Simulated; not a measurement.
Single-point calculation of Ba

Ba (Im-3m, 2 atoms in the cell), computed with DFT, PBE, all-electron LAPW, no spin polarisation.

Figures and captions count atoms from 1; the log counts them from 0 in places.

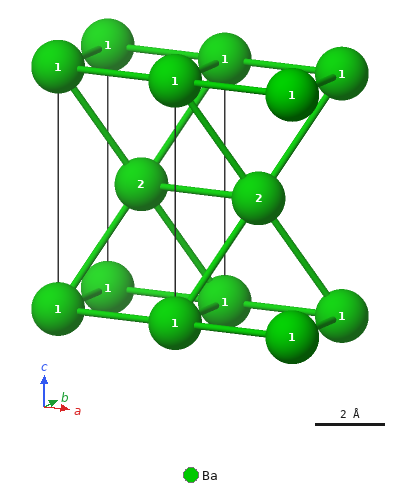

Figure 1. The structure as given in the input (ball-and-stick view of the cell of the calculation, repeated 2 × 1 × 1, seen slightly off an axis; atoms are numbered from 1 in the order of the input).

### Input
```yaml
crystal:
  lattice:
    - [-2.5124974217, 2.5124974217, 2.5124974217]
    - [2.5124974217, -2.5124974217, 2.5124974217]
    - [5.0249948434, 5.0249948434, 0.0]
  atoms:
    - { symbol: Ba, position: [0.0, 0.0, 0.0] }
    - { symbol: Ba, position: [0.5, 0.5, 0.5] }
kpoints:
  mp_grid: { grid: [9, 9, 5], shift: [0.5, 0.5, 0.5] }
scf:
  occupations: { method: fermi_dirac, width: 0.05 }
hamiltonian:
  xc: pbe
  pseudopotentials: { kind: all_electron, lapw: { basis_error: 0.001 } }
output:
  forces: true
  stress: true
  eigenvalues: true
basis:
  xc_grid: 4
```

Hardware: 2 threads of Arm Neoverse V1, 24 GiB of memory available, shared host.

Run as:
```bash
dft run input.yaml --threads 2 --pin off --max-ram 4096MiB --backend cpu --events-out ev --progress --plain --runs-dir out
```

### Output
```
LAPW: plane waves up to 4.400 Å⁻¹, error target 1.0e-3 eV per atom; small_component_spin mean_spin; Ba in spheres of 2.176 Å, 20 of its electrons in bands, Dirac shells [] (how accurate: hamiltonian.pseudopotentials.lapw.basis_error, Limitations)
Engine: dft, aarch64-unknown-linux-gnu
Pseudopotentials: kind: all_electron
Pseudopotential: Ba, LAPW, valence charge 20, lapw/all_electron/scalar/gaussian/Ba, Koelling and Harmon's equation, gaussian nucleus
Functional definition: PBE
  parameter kappa = 0.804
  parameter beta = 0.06672455060314922
  exchange = pbe_x(kappa = kappa, mu = beta*pi^2/3)
  correlation = pbe_c(beta = beta)
Crystal: 2 atoms, lattice volume = 126.884 Å³
Basis set: ecut = 73.7452097582236 eV, 171 PW (Γ), exchange–correlation at level 4
Bands: 24, of which v1, the nominal top of the filled ones, is band 20 counted from 1 (19 counted from 0)
Symmetry: 16 space group operations
Space group: Im-3m (ITA 229), of the structure as read, at distance tolerance 5.0e-5 Å
k-points: 75 of 405
Non-local potential: Ba, projectors of the file, none
Initial density: superposition of atomic densities (chi_scale 0.1, normalization cell)
Initial wavefunctions: plane waves of lowest kinetic energy (no species holds an atomic orbital)
Functional: x = pbe(κ = 0.804, μ = 0.2195149727645171), c = pbe(β = 0.06672455060314922)
iter 1 solved again at ethr=1.95e-5 eV; its pass at ethr=1.00e-1 eV (dr2=7.80e-3 eV) is discarded
SCF iter   1: F=—  HF=-442744.563793 eV  |F-HF|=—  |Δ(HF+E_count)|=         —  Δρ=2.06e-3  dr2=7.75e-3  ethr=1.95e-5  ⟨swp⟩=5.9  Hψ=13545  notcnv=0
preconditioner: auto → Kerker (q_TF=auto, 2.251 Å⁻¹)  [metal: Δε(μ)=0.021 eV  Ē_g=1.651 eV  σ=0.050 eV  W_gap=0.11  n_scr=22 (ndim 8)  ℏωp=6.6 eV  f_vac=0.000  D(μ)=2.54/eV (n_scr^D=18)]
SCF iter   2: F=—  HF=-442744.570673 eV  |F-HF|=—  |Δ(HF+E_count)|=   6.88e-3  Δρ=1.58e-3  dr2=4.86e-3  ethr=1.94e-5  ⟨swp⟩=2.0  Hψ=5897  notcnv=0
SCF iter   3: F=—  HF=-442744.576438 eV  |F-HF|=—  |Δ(HF+E_count)|=   5.76e-3  Δρ=6.79e-4  dr2=1.06e-3  ethr=1.21e-5  ⟨swp⟩=3.0  Hψ=6066  notcnv=0
SCF iter   4: F=—  HF=-442744.576978 eV  |F-HF|=—  |Δ(HF+E_count)|=   5.40e-4  Δρ=2.23e-4  dr2=1.40e-4  ethr=2.65e-6  ⟨swp⟩=2.8  Hψ=5989  notcnv=0
SCF iter   5: F=—  HF=-442744.576975 eV  |F-HF|=—  |Δ(HF+E_count)|=   2.80e-6  Δρ=7.77e-5  dr2=2.02e-5  ethr=3.51e-7  ⟨swp⟩=3.0  Hψ=6086  notcnv=0
SCF iter   6: F=—  HF=-442744.576976 eV  |F-HF|=—  |Δ(HF+E_count)|=   1.06e-6  Δρ=4.14e-5  dr2=5.08e-6  ethr=5.04e-8  ⟨swp⟩=2.0  Hψ=5893  notcnv=0
iter 7 solved again at ethr=2.93e-10 eV; its pass at ethr=1.27e-8 eV (dr2=1.17e-7 eV) is discarded
SCF iter   7: F=—  HF=-442744.576977 eV  |F-HF|=—  |Δ(HF+E_count)|=   1.34e-6  Δρ=6.87e-6  dr2=1.17e-7  ethr=2.93e-10  ⟨swp⟩=2.0  Hψ=9611  notcnv=0
SCF iter   8: F=-442744.576977 eV  HF=-442744.576977 eV  |F-HF|=4.13e-9  |Δ(HF+E_count)|=   2.73e-8  Δρ=1.90e-6  dr2=3.68e-9  ethr=2.92e-10  ⟨swp⟩=3.0  Hψ=6068  notcnv=0
SCF 1 converged in 8 iterations: F = -442744.576977 eV  dr2 = 3.68e-9
SCF converged after 8 iterations
Free energy (F): -442744.576977 eV
Harris-Foulkes:  -442744.576977 eV  (|F-HF|=4.13e-9)
Internal energy: -442744.555598 eV  (E = F + TS)
E sigma→0 (E₀):  -442744.566288 eV
Entropy (-TS):   -0.021379 eV (-10.690 meV/atom)
Fermi energy:    7.600933 eV
--- Per-component energies (eV) ---
  E_band       = -1677.376479
  E_kinetic    = 471753.686271
  E_xc         = -10784.942473
  E_electrostatic = -903713.299396  (all electrons and nuclei)
  E_smearing   = -0.021379  (= −TS)
  E_closure    = 0.000000  (closes the sum)
  E_atoms      = -442740.800140  (free atoms, spherical and without spin; not in F)
  Σ components = -442744.576977   (vs F -442744.576977, Δ=0.00e0)
  Basis errors (estimates in eV, not in F): energy 3.5e-4 per atom: plane waves 3.2e-4 (1.7e-4 summed), levels above the bands 9.6e-19, relativity 8.9e-9, radial functions 2.5e-5, core shells 3.0e-7; eigenvalues (radial functions only) 1.2e-6; not estimated: angular momenta, meshes, grids; target (lapw.basis_error) 1.0e-3; muffin-tin radii Ba 2.176 Å
--- Forces (eV/Å), atoms counted from 1 ---
  atom   1  Ba    -0.00000000    -0.00000000     0.00000000
  atom   2  Ba    -0.00000000    -0.00000000     0.00000000
  max |Σ_I F_I| component: 4.93e-32 eV/Å
--- Stress (GPa, compression-positive) ---
       -0.033001       0.008271       0.000000
        0.008271      -0.033001      -0.000000
        0.000000      -0.000000      -0.029196
  P = ⅓ Tr σ = -0.0317 GPa (-0.317 kbar)
--- Band table (eV; the first three rows and the last of 75) ---
  k-point 0: bands = ["-77.1465", "-77.1465", "-77.1463", "-77.1463", "-77.1460", "-77.1460", "-77.1413", "-77.1413", "-77.1407", "-77.1407", "-21.2664", "-21.2285", "-6.6529", "-6.3749", "-6.2648", "-6.2420", "-6.2349", "-6.2289", "5.0319", "6.8288", "8.2806", "8.6816", "9.3186", "9.3399"]
  k-point 1: bands = ["-77.1465", "-77.1465", "-77.1463", "-77.1463", "-77.1460", "-77.1460", "-77.1413", "-77.1413", "-77.1407", "-77.1407", "-21.2592", "-21.2358", "-6.5863", "-6.3535", "-6.3436", "-6.2465", "-6.2406", "-6.2363", "5.3780", "6.5654", "8.4191", "8.4668", "9.0281", "9.0343"]
  k-point 2: bands = ["-77.1465", "-77.1465", "-77.1463", "-77.1463", "-77.1460", "-77.1460", "-77.1413", "-77.1413", "-77.1407", "-77.1407", "-21.2475", "-21.2475", "-6.4741", "-6.4741", "-6.2934", "-6.2934", "-6.2384", "-6.2384", "5.9728", "5.9728", "8.6407", "8.6407", "8.6816", "8.6816"]
  k-point 74: bands = ["-77.1465", "-77.1465", "-77.1463", "-77.1463", "-77.1460", "-77.1460", "-77.1413", "-77.1413", "-77.1407", "-77.1407", "-21.2123", "-21.2123", "-6.6079", "-6.6079", "-6.4548", "-6.4548", "-6.3875", "-6.3875", "7.3838", "7.3838", "7.7780", "7.7780", "9.3754", "9.3754"]
```

### Summary

| quantity | value |
| --- | --- |
| outcome | converged |
| space group (tolerance 0.01 Å) | Im-3m (229) |
| electrons in bands (core shells apart) | 40 |
| free energy | −442744.5770 eV |
| Fermi energy | 7.601 eV |
| pressure | −0.03 GPa |
| largest force (length of the vector) | under 0.001 eV/Å |
| wall time | 6 s (CPU time 12 s) |
| peak memory | 0.3 GiB |

### Notes

Settings chosen away from the usual ones: kpoints.mp_grid.shift = [0.5, 0.5, 0.5], basis.xc_grid = 4.
